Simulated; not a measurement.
System: NaNiO2, space group R-3m, 4 atoms in the cell, a structure borrowed from another compound.

```cif
data_structure
_symmetry_space_group_name_H-M 'R-3m:H'
_symmetry_Int_Tables_number 166
_cell_length_a 3.0044
_cell_length_b 3.0044
_cell_length_c 15.8584
_cell_angle_alpha 90.000
_cell_angle_beta 90.000
_cell_angle_gamma 120.000
_cell_volume 123.97
loop_
_atom_site_label
_atom_site_type_symbol
_atom_site_symmetry_multiplicity
_atom_site_Wyckoff_symbol
_atom_site_fract_x
_atom_site_fract_y
_atom_site_fract_z
_atom_site_occupancy
Na1 Na 3 a 0.00000 0.00000 0.00000 1
Ni1 Ni 3 b 0.33333 0.66667 0.16667 1
O1 O 6 c 0.66667 0.33333 0.11133 1
```

DFT with PBE0, PAW plane waves, spin-polarised, 7×7×4 k mesh, Fermi-Dirac smearing of 0.1 eV.

Predict the main features of the density of states.

It is a half-metal: only one spin has states at the Fermi level. The density of states at the Fermi level is about 0.34 per eV and cell (mean within 0.25 eV), or 0.086 per atom. By projected weight, the states within 0.3 eV of the Fermi level are O 2p (65 %) and Ni 3d (35 %). At the Fermi level spin up gives about 0.34 and spin down about 0 states per eV, a polarisation (up − down)/(up + down) of about 1.0. The two spin channels differ: the cell has a net moment of 1.0 μB, with spin up in the majority.

The structure was built from a prototype or by substitution, so it need not be a known phase. The atoms aren't at rest in this cell (largest force 1.9 eV/Å), so the relaxed material can differ.

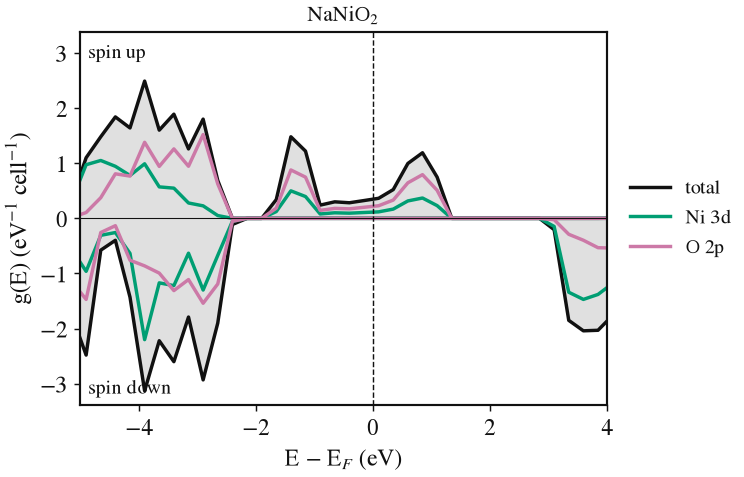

Density of states. Energies are counted from the Fermi level. The partial curves are projected on Löwdin-orthogonalised atomic shells. Spin-down states are drawn negative.

Timing: the run behind this (4 atoms in its input) took 1.9 min of wall time on 2 threads (processor not recorded). The program was a development build.
